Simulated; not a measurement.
# Simulated STM of Ir(310), part 3 of 3

Wanted: filled- and empty-state images of Ir(310).

Plane-wave DFT, PBE, built-in PAW (the session's first sound run).

So far, work function, upper face (eV): step 2 (relaxing the slab, PBE) 5.14; step 3 (images and spectra, PBE) 5.16; step 4 (another functional: hamiltonian.xc = "r2scan") 5.20.

## Step 5: Another functional: hamiltonian.xc = "lda"

This step: plane-wave DFT, LDA, built-in PAW; Tersoff-Hamann images, but for the change named below.

The geometry is kept and the functional is LDA; other changes against the main runs: but for the change named below files.

input.yaml reads:

```yaml
crystal:
  lattice:
    - [3.84, 0.0, 0.0]
    - [0.0, 6.07157311, 0.0]
    - [0.0, 0.0, 25.5002023505]
  atoms:
    - { symbol: Ir, position: [0.5, 0.9, 0.3333306882] }
    - { symbol: Ir, position: [0.0, 0.2, 0.3571405899] }
    - { symbol: Ir, position: [0.5, 0.5, 0.3809504916] }
    - { symbol: Ir, position: [0.0, 0.8, 0.4047603933] }
    - { symbol: Ir, position: [0.5, 0.1, 0.428570295] }
    - { symbol: Ir, position: [0.0, 0.402203779, 0.4509075616] }
    - { symbol: Ir, position: [0.5, 0.6972750135, 0.4765140169] }
    - { symbol: Ir, position: [0.0, -0.0021332506, 0.5004430112] }
    - { symbol: Ir, position: [0.5, 0.2969399045, 0.5237358535] }
    - { symbol: Ir, position: [0.0, 0.5909394169, 0.5488324566] }
    - { symbol: Ir, position: [0.5, 0.891631393, 0.57190136] }
    - { symbol: Ir, position: [0.0, 0.1986791596, 0.5982183391] }
    - { symbol: Ir, position: [0.5, 0.497148916, 0.6201913646] }
    - { symbol: Ir, position: [0.0, 0.8005872514, 0.6409416172] }
    - { symbol: Ir, position: [0.5, 0.0940033275, 0.662558411] }
kpoints:
  mp_grid: { grid: [16, 10, 1] }
hamiltonian:
  xc: lda
scf:
  occupations: { method: fermi_dirac, width: 0.05 }
  convergence: { dr2_threshold: 1.0e-09 }
  n_extra_bands: 30
efield:
  axis: 3
  dipole_correction: true
  ramp_position: 0.97
  ramp_width: 0.06
output:
  band_densities: [{ e_range: [-0.4, 0] }, { e_range: [0, 0.4] }]
  write_potential: true
  write_density: true
  volumetric_format: npy
```

On the command line:

```bash
> dft run input.yaml --threads 4 --pin off --max-ram 12288MiB --backend cpu --events-out ev --progress --plain --runs-dir out
```

Numbers of over 12 decimals in the logs are rounded to 6 here.

The log of the run:

```text
[...]
Crystal: 15 atoms, lattice volume = 594.533 Å³
Basis set: ecut = 420 eV, 11601 PW (Γ)
Bands: 158, of which v1, the nominal top of the filled ones, is band 128 counted from 1 (127 counted from 0)
Symmetry: 2 space group operations
[...]
k-points: 54 of 160 (time reversal used)
[...]
SCF iter   1: F=—  HF=-174939.625660 eV  |F-HF|=—  |Δ(HF+E_count)|=         —  Δρ=8.75e-3  dr2=3.04e0  ethr=1.77e-3  p=-0.008 e·Å  D=-2.53e-3 V/Å  ΔV_dip=0.06 eV  dr2_dipole=1.57e-1  V_vac-E_F(+/−)=5.18/5.11 eV  ⟨swp⟩=7.4  Hψ=34344  notcnv=0  defer=435
[...]
SCF iter  11: F=-174939.532912 eV  HF=-174939.532912 eV  |F-HF|=4.66e-10  |Δ(HF+E_count)|=   2.97e-9  Δρ=1.97e-7  dr2=4.44e-10  ethr=1.00e-12  p=-0.007 e·Å  D=-2.13e-3 V/Å  ΔV_dip=0.05 eV  dr2_dipole=9.15e-13  V_vac-E_F(+/−)=5.51/5.45 eV  ⟨swp⟩=16.6  Hψ=31494  notcnv=0
SCF 1 converged in 11 iterations: F = -174939.532912 eV  dr2 = 4.44e-10
[...]
SCF converged after 11 iterations
Free energy (F): -174939.532912 eV
[...]
Internal energy: -174939.389016 eV  (E = F + TS)
E sigma→0 (E₀):  -174939.460964 eV
Entropy (-TS):   -0.143896 eV (-9.593 meV/atom)
Fermi energy:    5.504394 eV
Dipole field:    D = -0.002128 V/Å  (p = -0.006991 e·Å, saw-weighted, corrected)
Work function:   Φ+ = 5.5082 eV   Φ− = 5.4539 eV
[...]
--- Band table (eV; the first three rows and the last of 54) ---
  k-point 0: bands = [... 124 lower, 5.2641, 5.2906, 5.4471, 5.6205, 5.6575, 5.7305, 5.8831, 5.9047, ... 26 higher]
  k-point 1: bands = [... 124 lower, 5.3571, 5.3937, 5.4899, 5.6399, 5.7036, 5.7297, 5.8057, 5.9854, ... 26 higher]
  k-point 2: bands = [... 124 lower, 5.3643, 5.4802, 5.5108, 5.6008, 5.7274, 5.8380, 5.8505, 5.9236, ... 26 higher]
  k-point 53: bands = [... 124 lower, 5.1253, 5.2990, 5.3105, 5.3712, 5.5181, 5.7855, 5.9200, 6.1189, ... 26 higher]
--- Band densities, each state counted as filled ---
  window                                       electrons  max residual (eV)  cut levels
  e_range: [-0.4, 0]                            7.350000             4.3e-6           0
  e_range: [0, 0.4]                             7.262500             3.3e-5           0
```

Wall time 5.6 min (4 threads of Arm Neoverse V1, shared host); peak memory 5.5 GiB; 22 min of CPU time.

Numbers from this step:

```
energy at zero smearing        : -174939.4610 eV
work function, upper face      : 5.508 eV
work function, lower face      : 5.454 eV
dipole along the normal        : -0.006991 e·Å
decay constant at -0.4 V       : 1.301 Å⁻¹
decay constant at +0.4 V       : 1.264 Å⁻¹
step between the vacuum levels : 0.05426 eV
```

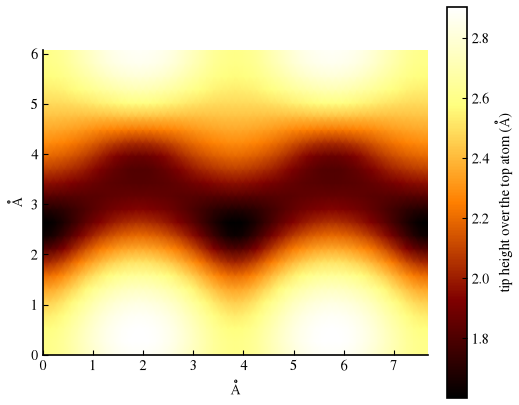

Tip height over the top atom over a1 and a2. Constant current at the density 3.463e-04 e/Å^3, sample bias -0.4 V. The cell is repeated, with its origin at the lower left corner.

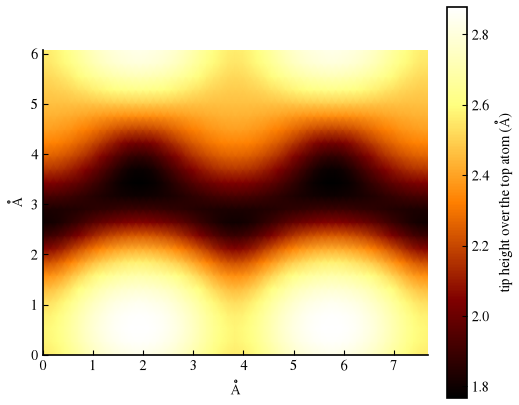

Tip height over the top atom over a1 and a2. Constant current at the density 2.965e-04 e/Å^3, sample bias +0.4 V. The cell is repeated, with its origin at the lower left corner.

The work function comes to 5.51 eV, +0.35 eV from the first level.

## Step 6: The same run with other settings

This step: plane-wave DFT, PBE, built-in PAW; Tersoff-Hamann images.

A run with a changed input: it repeats the earlier run that gave the images with kpoints.mp_grid.grid from [16, 10, 1] to [4, 3, 1]; its output block differs too.

input.yaml, as its differences from that of step 5:

```diff
@@ -22,5 +22,5 @@
 kpoints:
-  mp_grid: { grid: [16, 10, 1] }
+  mp_grid: { grid: [4, 3, 1] }
 hamiltonian:
-  xc: lda
+  xc: pbe
 scf:
```

The log of the run:

```text
[...]
Crystal: 15 atoms, lattice volume = 594.533 Å³
Basis set: ecut = 420 eV, 11601 PW (Γ)
Bands: 158, of which v1, the nominal top of the filled ones, is band 128 counted from 1 (127 counted from 0)
Symmetry: 2 space group operations
[...]
k-points: 6 of 12 (time reversal used)
[...]
SCF iter   1: F=—  HF=-179020.777695 eV  |F-HF|=—  |Δ(HF+E_count)|=         —  Δρ=9.51e-3  dr2=3.92e0  ethr=1.77e-3  p=-0.008 e·Å  D=-2.53e-3 V/Å  ΔV_dip=0.06 eV  dr2_dipole=1.23e-1  V_vac-E_F(+/−)=4.81/4.75 eV  ⟨swp⟩=7.3  Hψ=3825  notcnv=0  defer=53
[...]
SCF iter  11: F=-179020.680917 eV  HF=-179020.680917 eV  |F-HF|=1.98e-9  |Δ(HF+E_count)|=   8.67e-9  Δρ=3.12e-7  dr2=8.42e-10  ethr=1.00e-12  p=-0.009 e·Å  D=-2.72e-3 V/Å  ΔV_dip=0.07 eV  dr2_dipole=1.58e-11  V_vac-E_F(+/−)=5.15/5.08 eV  ⟨swp⟩=14.8  Hψ=4562  notcnv=0
SCF 1 converged in 11 iterations: F = -179020.680917 eV  dr2 = 8.42e-10
[...]
SCF converged after 11 iterations
Free energy (F): -179020.680917 eV
[...]
Internal energy: -179020.537145 eV  (E = F + TS)
E sigma→0 (E₀):  -179020.609031 eV
Entropy (-TS):   -0.143772 eV (-9.585 meV/atom)
Fermi energy:    5.876616 eV
Dipole field:    D = -0.002716 V/Å  (p = -0.008923 e·Å, saw-weighted, corrected)
Work function:   Φ+ = 5.1505 eV   Φ− = 5.0813 eV
[...]
--- Band table (eV; the first three rows and the last of 6) ---
  k-point 0: bands = [... 124 lower, 5.6176, 5.6508, 5.7919, 5.9667, 6.0113, 6.0863, 6.2314, 6.2512, ... 26 higher]
  k-point 1: bands = [... 124 lower, 5.7771, 5.8409, 5.8996, 5.9732, 6.0570, 6.0757, 6.2162, 6.4090, ... 26 higher]
  k-point 2: bands = [... 124 lower, 5.5956, 5.6358, 5.8201, 5.9306, 6.2021, 6.2284, 6.4224, 6.4825, ... 26 higher]
  k-point 5: bands = [... 124 lower, 5.3217, 5.3759, 5.5164, 5.9257, 5.9518, 6.1657, 6.1903, 6.2547, ... 26 higher]
--- Band densities, each state counted as filled ---
  window                                       electrons  max residual (eV)  cut levels
  e_range: [-0.4, 0]                            6.666667             2.4e-6           0
  e_range: [0, 0.4]                             8.500000             9.2e-6           0
```

It took 33 s on 4 threads; peak memory 2.1 GiB; 2.2 min of CPU time.

```
                                      quantity   this run  earlier run  difference
                work function, upper face (eV)      5.151        5.158     -0.0070
                work function, lower face (eV)      5.081        5.103      -0.022
                 dipole along the normal (e·Å)  -0.008923    -0.006974     -0.0019
                decay constant at -0.4 V (Å⁻¹)      1.252        1.254     -0.0015
corrugation at -0.4 V, setpoint from 2.5 Å (Å)      1.442        1.366       0.075
                decay constant at +0.4 V (Å⁻¹)      1.217        1.214      0.0037
corrugation at +0.4 V, setpoint from 2.5 Å (Å)     0.9019        1.147       -0.25
```

What moves beyond 0.01 in its unit (for the dipole 0.5 % and 5e-5 e·Å, for corrugations under 0.1 Å a tenth of their size): dipole along the normal (-0.00195 e·Å), corrugation at +0.4 V, setpoint from 2.5 Å (-0.245 Å), corrugation at -0.4 V, setpoint from 2.5 Å (+0.0755 Å) and work function, lower face (-0.0222 eV).

The change shows in the results, which are not taken further.

## Step 7: A changed input

Another changed input: it repeats the earlier run that gave the images with efield.dipole_correction from true to false and efield.amplitude to -0.05; its output block differs too.

input.yaml, as its differences from that of step 6:

```diff
@@ -22,3 +22,3 @@
 kpoints:
-  mp_grid: { grid: [4, 3, 1] }
+  mp_grid: { grid: [16, 10, 1] }
 hamiltonian:
@@ -31,5 +31,6 @@
   axis: 3
-  dipole_correction: true
+  dipole_correction: false
   ramp_position: 0.97
   ramp_width: 0.06
+  amplitude: -0.05
 output:
```

The log of the run:

```text
[...]
Crystal: 15 atoms, lattice volume = 594.533 Å³
Basis set: ecut = 420 eV, 11601 PW (Γ)
Bands: 158, of which v1, the nominal top of the filled ones, is band 128 counted from 1 (127 counted from 0)
Symmetry: 2 space group operations
[...]
k-points: 54 of 160 (time reversal used)
[...]
SCF iter   1: F=—  HF=-179020.910619 eV  |F-HF|=—  |Δ(HF+E_count)|=         —  Δρ=1.39e-2  dr2=2.26e1  ethr=1.77e-3  p=-0.008 e·Å  V_vac-E_F(+/−)=4.20/5.36 eV  ⟨swp⟩=7.3  Hψ=34069  notcnv=0  defer=444
[...]
SCF iter  11: F=-179020.645195 eV  HF=-179020.645195 eV  |F-HF|=2.74e-9  |Δ(HF+E_count)|=   1.95e-8  Δρ=2.63e-7  dr2=6.64e-10  ethr=1.00e-12  p=-0.136 e·Å  V_vac-E_F(+/−)=4.56/5.64 eV  ⟨swp⟩=16.9  Hψ=31836  notcnv=0
SCF 1 converged in 11 iterations: F = -179020.645195 eV  dr2 = 6.64e-10
[...]
SCF converged after 11 iterations
Free energy (F): -179020.645195 eV
[...]
Internal energy: -179020.501530 eV  (E = F + TS)
E sigma→0 (E₀):  -179020.573362 eV
Entropy (-TS):   -0.143666 eV (-9.578 meV/atom)
Fermi energy:    5.860052 eV
Dipole field:    D = -0.041381 V/Å  (p = -0.135962 e·Å, saw-weighted)
Work function:   not extracted (applied field tilts the vacuum); planar V_es + V_field profile in the machine report
[...]
--- Band table (eV; the first three rows and the last of 54) ---
  k-point 0: bands = [... 124 lower, 5.6194, 5.6487, 5.7921, 5.9705, 6.0215, 6.0952, 6.2326, 6.2545, ... 26 higher]
  k-point 1: bands = [... 124 lower, 5.7045, 5.7444, 5.8532, 5.9922, 6.0520, 6.0784, 6.1694, 6.3496, ... 26 higher]
  k-point 2: bands = [... 124 lower, 5.7125, 5.8464, 5.8616, 5.9494, 6.0912, 6.2026, 6.2052, 6.2675, ... 26 higher]
  k-point 53: bands = [... 124 lower, 5.4829, 5.6550, 5.6687, 5.7299, 5.8769, 6.1500, 6.2806, 6.4766, ... 26 higher]
--- Band densities, each state counted as filled ---
  window                                       electrons  max residual (eV)  cut levels
  e_range: [-0.4, 0]                            7.300000             3.7e-6           0
  e_range: [0, 0.4]                             7.262500             4.9e-5           0
```

Wall time 5.4 min (4 threads); peak memory 5.6 GiB.

```
                                      quantity  this run  earlier run  difference
                 dipole along the normal (e·Å)   -0.1360    -0.006974       -0.13
                decay constant at -0.4 V (Å⁻¹)     1.220        1.254      -0.034
corrugation at -0.4 V, setpoint from 2.5 Å (Å)     1.383        1.366       0.017
                decay constant at +0.4 V (Å⁻¹)     1.178        1.214      -0.036
corrugation at +0.4 V, setpoint from 2.5 Å (Å)     1.163        1.147       0.016
```

The applied field differs between the two, so the dipoles differ in any case.

With the dipole correction off, the periodic images add a field of their own to the typed one.

Besides the dipole, what moves beyond 0.01 in its unit (for the dipole 0.5 % and 5e-5 e·Å, for corrugations under 0.1 Å a tenth of their size): decay constant at +0.4 V (-0.0356 Å⁻¹), decay constant at -0.4 V (-0.0338 Å⁻¹), corrugation at -0.4 V, setpoint from 2.5 Å (+0.0165 Å) and corrugation at +0.4 V, setpoint from 2.5 Å (+0.0161 Å).

These numbers are not those of the isolated slab.

## Step 8: Summary of results

| Quantity | Value |
| --- | --- |
| work function | 5.16 eV |
| filled states, sample bias -0.05 V, setpoint the mean density at 2.5 Å | corrugation 1.3 Å, highest over Ir |
| filled states, sample bias -0.05 V, setpoint the mean density at 4 Å | corrugation 0.69 Å, highest over Ir |
| filled states, sample bias -0.4 V, setpoint the mean density at 2.5 Å | corrugation 1.4 Å, highest over Ir |
| filled states, sample bias -0.4 V, setpoint the mean density at 4 Å | corrugation 0.74 Å, highest over Ir |
| filled states, sample bias -1.2 V, setpoint the mean density at 2.5 Å | corrugation 1.1 Å, highest over Ir |
| filled states, sample bias -1.2 V, setpoint the mean density at 4 Å | corrugation 0.64 Å, highest over Ir |
| empty states, sample bias +0.05 V, setpoint the mean density at 2.5 Å | corrugation 1.0 Å, highest over Ir |
| empty states, sample bias +0.05 V, setpoint the mean density at 4 Å | corrugation 0.50 Å, highest over Ir |
| empty states, sample bias +0.4 V, setpoint the mean density at 2.5 Å | corrugation 1.1 Å, highest over Ir |
| empty states, sample bias +0.4 V, setpoint the mean density at 4 Å | corrugation 0.65 Å, highest over Ir |
| empty states, sample bias +1.2 V, setpoint the mean density at 2.5 Å | corrugation 1.2 Å, highest over Ir |
| empty states, sample bias +1.2 V, setpoint the mean density at 4 Å | corrugation 0.69 Å, highest over Ir |

In words: The bright spots lie over Ir in the filled states and over Ir in the empty states, with corrugations from 0.50 to 1.4 Å. Between 3 and 5 Å the density falls as exp(−2κz) with κ from 1.16 to 1.29 Å⁻¹, so the current drops by a factor of 10 to 13 per ångström. On this stepped face the corrugation is mostly the profile of the step. Windows of 0.1 eV or less hold few states of the mesh, so their images are sensitive to sampling. The Tersoff-Hamann model takes an s-wave tip and leaves out forces between tip and sample. Images nearer than 3 Å are at the edge of what it can describe. The in-plane cell was held at the value typed in, not relaxed. Spin-orbit coupling is left out, which matters for the bands of elements this heavy.

[Logs are printed without paths, hosts, clocks, repeated set-up lines and the standing remarks that a program may print on its own settings, such as how far it seeks lower states.]

[Hosts, paths, dates, database ids (printed as entryN), source tags and the programs' standing remarks are cut or masked in the printed files.]
